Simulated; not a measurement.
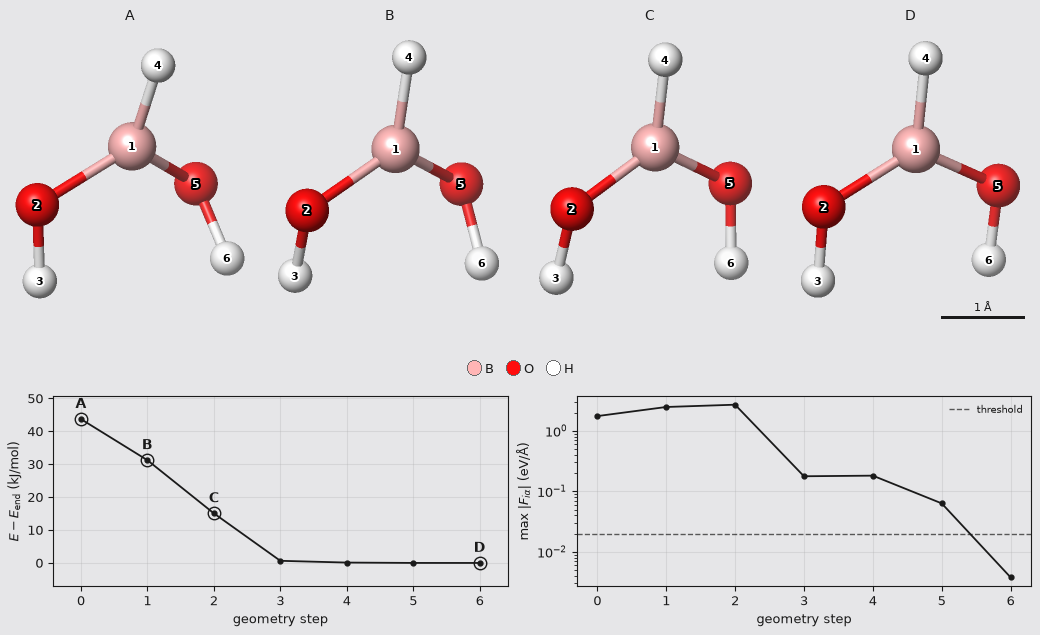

Frames of a relaxation of BH₃O₂, marked on the history of the run. Style: ball-and-stick. Shown at a tilt.

The run prepares the start of a later molecular dynamics calculation, from a guessed geometry.

Method: RKS PBE/def2-mTZVP. Set-up: no spin polarisation; force threshold 0.02 eV/Å; at most 40 steps.

Q: Describe the path.

A: The atom that moves furthest after the best rigid fit is O5 (0.40 Å). Largest moves by element: O 0.40 Å, H 0.35 Å, B 0.07 Å. Among the contacts that change: B1–O2 1.410 → 1.374 Å, O2–H3 1.010 → 0.976 Å, B1–H4 1.190 → 1.198 Å. Bond angles that change, for instance: O2–B1–O5 120.0° → 126.1°, B1–O5–H6 109.5° → 115.3°, B1–O2–H3 109.5° → 115.3°. Among other motions, groups turn about B1–O5 by about 65°. The energy falls by 43.7 kJ/mol in 6 geometry steps. Largest force component: 1.8 eV/Å at the start, 0.0038 eV/Å at the end. Cost: 10 s on 1 thread of AMD EPYC 7R43 64-Core Processor (Zen 3) (shared host), peak memory 0.13 GiB. From step 0 to 1: O2 moves most (0.20 Å), energy −12.5 kJ/mol. From step 1 to 2: O5 moves most (0.20 Å), energy −16.2 kJ/mol. From step 2 to 6: O5 moves most (0.12 Å), energy −15.1 kJ/mol.

```json
{"step": "0", "E − E(0), kJ/mol": "0.00", "largest force component, eV/Å": "1.7545"}
{"step": "1", "E − E(0), kJ/mol": "-12.50", "largest force component, eV/Å": "2.4808"}
{"step": "2", "E − E(0), kJ/mol": "-28.65", "largest force component, eV/Å": "2.7074"}
{"step": "3", "E − E(0), kJ/mol": "-43.08", "largest force component, eV/Å": "0.1775"}
{"step": "4", "E − E(0), kJ/mol": "-43.62", "largest force component, eV/Å": "0.1817"}
{"step": "5", "E − E(0), kJ/mol": "-43.73", "largest force component, eV/Å": "0.0632"}
{"step": "6", "E − E(0), kJ/mol": "-43.73", "largest force component, eV/Å": "0.0038"}
```
